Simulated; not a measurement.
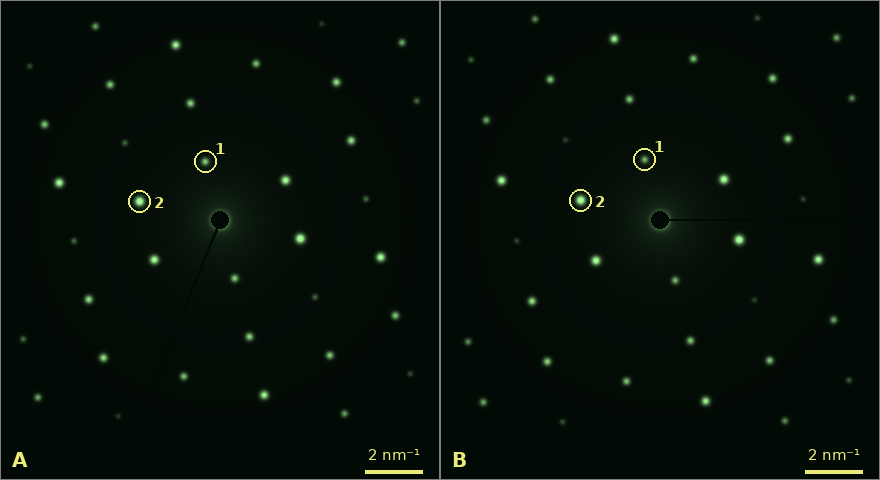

Kinematic electron diffraction patterns (200 kV, B = 0.5 Å², same scale) along [101] of the run's own cell, for the start and the end of one relaxation of TiAsO4 with DFT, PAW plane waves, r2scan+U. k mesh 5×5×3. The start is a generated model structure, and the relaxation ends in the nearest stationary point of its symmetry, not necessarily the ground state. Spot 1 is 0 -1 0 and spot 2 is 1 -1 -1 in both.

Start structure:

```
CELL_PARAMETERS angstrom
2.73107 4.07766 0.00000
2.73107 -4.07766 0.00000
0.00000 0.00000 -6.54332
ATOMIC_POSITIONS crystal
O 0.70380 0.77780 0.75000
O 0.29620 0.22220 0.25000
O 0.77780 0.70380 0.25000
O 0.22220 0.29620 0.75000
As 0.35010 0.64990 0.75000
As 0.64990 0.35010 0.25000
Ti 0.00000 0.00000 0.00000
Ti 0.00000 0.00000 0.50000
O 0.24300 0.75700 0.94910
O 0.75700 0.24300 0.44910
O 0.75700 0.24300 0.05090
O 0.24300 0.75700 0.55090
```

Q: Which pattern belongs to the start structure, and which to the relaxed one?

A: B is the start: its cell gives d(1) = 4.538 Å, d(2) = 3.461 Å and an angle of 61.8°. A is the relaxed structure, with d(1) = 4.695 Å (+3.5 %), d(2) = 3.426 Å (-1.0 %) and 62.8°.

Q: Summarise the relaxation behind the change.

A: The volume changed by -3.1 % to 11.77 Å³ an atom; with the mean shift removed, the atoms moved by up to 0.20 Å relative to the cell; the space group stayed Cmcm (No. 63); the free energy fell by 200 meV an atom. Relaxed cell: a = 5.060 Å, b = 5.060 Å, c = 5.943 Å, α = 90.00°, β = 90.00°, γ = 111.89°.

Cost: the run behind this (12 atoms in its input) took 3.3 min of wall time on 2 threads (processor not recorded). Launch command: `dft run input.yaml --threads 2 --pin off --max-ram 3584MiB --backend cpu --events-out ev --progress --plain --runs-dir out`. The program was a development build.
